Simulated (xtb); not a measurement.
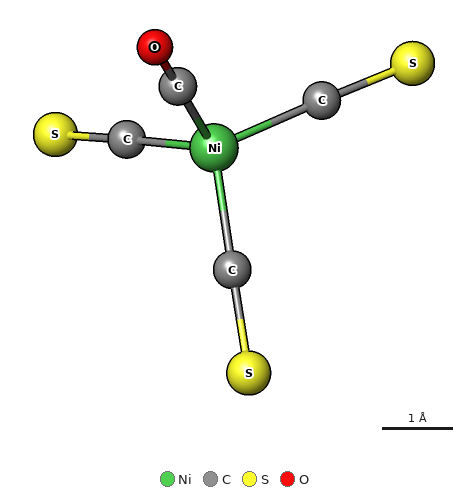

The structure as given in the input (ball-and-stick view, seen at a tilt). Sticks mark near contacts. Bond lengths as drawn: C–Ni 1.80 to 1.82 Å, C–O 1.14 Å and C–S 1.53 Å.

# Frequency calculation, with input and output: C₄NiOS₃ (part 1 of 2)

- system: C₄NiOS₃ (Ni(CS)3(CO)), SMILES [O+]#[C-]->[Ni](<-[C-]#[S+])(<-[C-]#[S+])<-[C-]#[S+]
- method: GFN2-xTB (xtb 6.7.1)

The geometry was optimised with GFN2-xTB.

Input file (input.xyz)
```
9

Ni    -0.04854200    -0.08315800    -0.03304600
C     -0.00888700    -0.04814600     1.78670200
S      0.05475200     0.03402400     3.31767300
C      1.66715000    -0.05087200    -0.64057200
S      3.12148800     0.02539400    -1.12409300
C     -0.88993700     1.42347200    -0.61279400
S     -1.55845100     2.72606200    -1.07212900
C     -0.89974800    -1.54985600    -0.62305700
O     -1.43781500    -2.47692000    -0.99868300
```

File detailed.inp
```
$symmetry
   desy=0.001
$end
```

Launched with:
```bash
xtb --chrg 0 -I detailed.inp --hess --gfn 2 -- input.xyz > input.out 2> xtb.err
```

Log
```
* xtb version 6.7.1
   ID    Z sym.   atoms
    1   28 Ni     1
    2    6 C      2, 4, 6, 8
    3   16 S      3, 5, 7
    4    8 O      9

           -------------------------------------------------
          |                Calculation Setup                |
           -------------------------------------------------

          program call               : xtb --chrg 0 -I detailed.inp --hess --gfn 2 -- input.xyz
          coordinate file            : input.xyz
          omp threads                :                     1

           -------------------------------------------------
          |                 G F N 2 - x T B                 |
           -------------------------------------------------

      * Hamiltonian:
        H0-scaling (s, p, d)           1.850000    2.230000    2.230000
        zeta-weighting                 0.500000
      * Dispersion:
        s8                             2.700000
        a1                             0.520000
        a2                             5.000000
        s9                             5.000000
      * Repulsion:
        kExp                           1.500000    1.000000
        rExp                           1.000000
      * Coulomb:
        alpha                          2.000000
        third order                    shell-resolved
        anisotropic                    true
        a3                             3.000000
        a5                             4.000000
        cn-shift                       1.200000
        cn-exp                         4.000000
        max-rad                        5.000000

          ...................................................
          :                      SETUP                      :
          :.................................................:
          :  # basis functions                  60          :
          :  # atomic orbitals                  56          :
          :  # shells                           22          :
          :  # electrons                        50          :
          :  max. iterations                   250          :
          :  Hamiltonian                  GFN2-xTB          :
          :  restarted?                      false          :
          :  GBSA solvation                  false          :
          :  PC potential                    false          :
          :  electronic temp.          300.0000000     K    :
          :  accuracy                    1.0000000          :
          :  -> integral cutoff          0.2500000E+02      :
          :  -> integral neglect         0.1000000E-07      :
          :  -> SCF convergence          0.1000000E-05 Eh   :
          :  -> wf. convergence          0.1000000E-03 e    :
          :  Broyden damping             0.4000000          :
          :  net charge                          0          :
          :  unpaired electrons                  0          :
          ...................................................

 iter      E             dE          RMSdq      gap      omega  full diag
   1    -27.0864814 -0.270865E+02  0.108E+01    3.17       0.0  T
   2    -27.1191338 -0.326524E-01  0.684E+00    2.59       1.0  T
   3    -26.9662010  0.152933E+00  0.589E+00    2.23       1.0  T
   4    -27.1987631 -0.232562E+00  0.279E+00    2.17       1.0  T
   5    -27.2130820 -0.143189E-01  0.251E+00    2.64       1.0  T
   6    -27.2327283 -0.196463E-01  0.449E-01    2.38       1.0  T
   7    -27.2332217 -0.493426E-03  0.239E-01    2.29       1.0  T
   8    -27.2334024 -0.180681E-03  0.796E-02    2.32       1.0  T
   9    -27.2334459 -0.435031E-04  0.579E-02    2.31       1.0  T
  10    -27.2334550 -0.908932E-05  0.346E-02    2.31       1.0  T
  11    -27.2334587 -0.370944E-05  0.154E-02    2.31       2.2  T
  12    -27.2334593 -0.648446E-06  0.127E-02    2.31       2.6  T
  13    -27.2334599 -0.572726E-06  0.145E-03    2.31      23.0  T
  14    -27.2334599  0.367814E-08  0.208E-03    2.31      16.0  T
  15    -27.2334599 -0.157720E-07  0.780E-05    2.31     427.2  T
  16    -27.2334599 -0.286775E-10  0.368E-05    2.31     906.4  T

   *** convergence criteria satisfied after 16 iterations ***

         #    Occupation            Energy/Eh            Energy/eV
      -------------------------------------------------------------
         1        2.0000           -0.7948758             -21.6297
       ...           ...                  ...                  ...
        19        2.0000           -0.4787487             -13.0274
        20        2.0000           -0.4787406             -13.0272
        21        2.0000           -0.4295854             -11.6896
        22        2.0000           -0.4295755             -11.6893
        23        2.0000           -0.4069872             -11.0747
        24        2.0000           -0.4063416             -11.0571
        25        2.0000           -0.4063184             -11.0565 (HOMO)
        26                         -0.3213351              -8.7440 (LUMO)
        27                         -0.3206941              -8.7265
        28                         -0.3206834              -8.7262
        29                         -0.3180269              -8.6540
        30                         -0.3179481              -8.6518
       ...                                ...                  ...
        56                          1.0582623              28.7968
      -------------------------------------------------------------
                  HL-Gap            0.0849833 Eh            2.3125 eV
             Fermi-level           -0.3638267 Eh           -9.9002 eV

 SCC (total)                   0 d,  0 h,  0 min,  0.033 sec
 SCC setup                      ...        0 min,  0.000 sec (  0.834%)
 Dispersion                     ...        0 min,  0.000 sec (  0.387%)
 classical contributions        ...        0 min,  0.000 sec (  0.087%)
 integral evaluation            ...        0 min,  0.005 sec ( 14.219%)
 iterations                     ...        0 min,  0.019 sec ( 56.690%)
 molecular gradient             ...        0 min,  0.009 sec ( 27.115%)
 printout                       ...        0 min,  0.000 sec (  0.614%)

         :::::::::::::::::::::::::::::::::::::::::::::::::::::
         ::                     SUMMARY                     ::
         :::::::::::::::::::::::::::::::::::::::::::::::::::::
         :: total energy             -26.984937085915 Eh    ::
         :: gradient norm              0.000072699422 Eh/a0 ::
         :: HOMO-LUMO gap              2.312513192467 eV    ::
         ::.................................................::
         :: SCC energy               -27.233391922506 Eh    ::
         :: -> isotropic ES            0.014885296414 Eh    ::
         :: -> anisotropic ES          0.001985746155 Eh    ::
         :: -> anisotropic XC          0.010244561190 Eh    ::
         :: -> dispersion             -0.011396126458 Eh    ::
         :: repulsion energy           0.248454836591 Eh    ::
         :: add. restraining           0.000000000000 Eh    ::
         :: total charge              -0.000000000000 e     ::
         :::::::::::::::::::::::::::::::::::::::::::::::::::::

           -------------------------------------------------
          |                Numerical Hessian                |
           -------------------------------------------------
step length          :   0.00500
SCC accuracy         :   0.30000
Hessian scale factor :   1.00000
frozen atoms in %    :   0.00000    0
RMS gradient         :   0.00007
estimated CPU  time      0.02 min

writing file <hessian>.

 projected vibrational frequencies (cm⁻¹)
eigval :       -0.00    -0.00    -0.00    -0.00     0.00     0.00
eigval :       22.50    22.55    38.40    46.10    46.24   153.62
eigval :      166.36   166.41   292.84   342.15   342.37   372.40
eigval :      372.52   373.84   412.19   412.34   412.75  1350.47
eigval :     1350.51  1372.77  2085.20
           -------------------------------------------------
          |                Property Printout                |
           -------------------------------------------------

    * Orbital Energies and Occupations

         #    Occupation            Energy/Eh            Energy/eV
      -------------------------------------------------------------
         1        2.0000           -0.7948757             -21.6297
       ...           ...                  ...                  ...
        13        2.0000           -0.4943961             -13.4532
        14        2.0000           -0.4943794             -13.4527
        15        2.0000           -0.4847577             -13.1909
        16        2.0000           -0.4845566             -13.1855
        17        2.0000           -0.4845409             -13.1850
        18        2.0000           -0.4805898             -13.0775
        19        2.0000           -0.4787485             -13.0274
        20        2.0000           -0.4787405             -13.0272
        21        2.0000           -0.4295852             -11.6896
        22        2.0000           -0.4295753             -11.6893
        23        2.0000           -0.4069870             -11.0747
        24        2.0000           -0.4063415             -11.0571
        25        2.0000           -0.4063182             -11.0565 (HOMO)
        26                         -0.3213349              -8.7440 (LUMO)
        27                         -0.3206939              -8.7265
        28                         -0.3206833              -8.7262
        29                         -0.3180268              -8.6539
        30                         -0.3179480              -8.6518
        31                         -0.3166815              -8.6173
        32                         -0.2831758              -7.7056
        33                         -0.2831668              -7.7054
        34                         -0.1487063              -4.0465
        35                         -0.1394895              -3.7957
        36                         -0.1394830              -3.7955
       ...                                ...                  ...
        56                          1.0582625              28.7968
      -------------------------------------------------------------
                  HL-Gap            0.0849833 Eh            2.3125 eV
             Fermi-level           -0.3638266 Eh           -9.9002 eV
```

The xtb run behind this (9 atoms in its input) took 1.5 s (wall time) on one thread of Intel Xeon at 2.7 GHz. The host was shared with other jobs.
